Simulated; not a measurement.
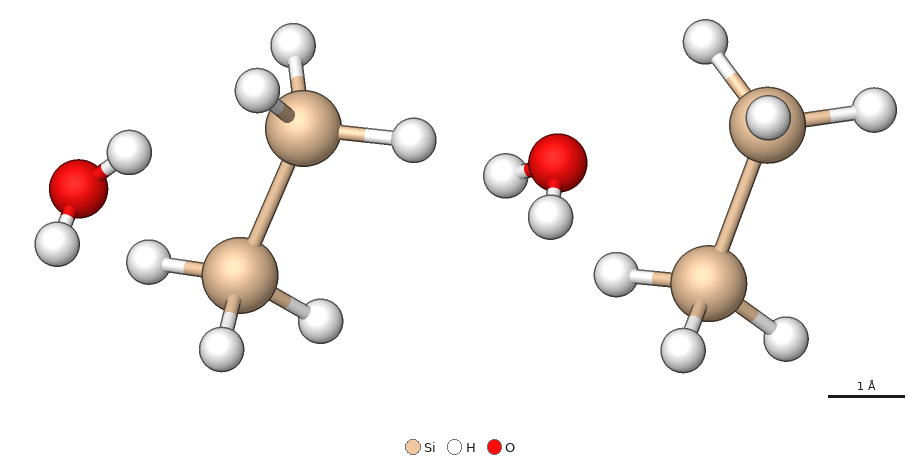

Two geometries of Si2H8O, drawn at one scale. One is the start of a relaxation, the other its converged end. The picture is a ball-and-stick view, seen at a tilt.

The calculation used RKS PBE0-D4/6-31G* in the program. Settings: no spin polarisation; force threshold 0.03 eV/Å; at most 50 steps.

> Which one is relaxed?

The right one is the relaxed one. The run was meant to prepare an end point of a later path (reaction) calculation, from a guessed geometry; whether the relaxed structure still is that end point isn't judged here. The largest move after the best rigid fit is that of an H atom, 1.39 Å. By element the largest moves are H 1.39 Å, O 0.46 Å, Si 0.20 Å. Some distances before and after: Si–Si 2.256 → 2.338 Å, H–O 0.984 → 0.966 Å, H–Si 1.500 → 1.488 Å, H–Si 1.484 → 1.493 Å. Bond angles that change, for instance: Si–Si–H 106.7° → 112.0°, Si–Si–H 115.8° → 111.2°, H–Si–H 111.6° → 107.8°. Among other motions, groups turn about Si–Si by about 35°. After 22 accepted moves (29 points after the start) the energy has fallen by 16.6 kJ/mol. Largest force component: 1.2 eV/Å at the start, 0.0045 eV/Å at the end. The line search rejected the trial steps at points 2, 6, 12, 16, 19, 23, 26 of the run, counted from 0. The forces were under the threshold at step 25 (counted from 0), but the run went on from there.

The PBE0-D4/6-31G* relaxation behind this (11 atoms in its input) took 98 s of wall time on one thread of Arm Neoverse V1, with a peak memory of 0.13 GiB. Command: `dft run input.yaml --threads 1 --pin off --max-ram 2048MiB --backend cpu --events-out ev --progress --plain --runs-dir out`. The host was shared, so the time is rough. The program was a development build.
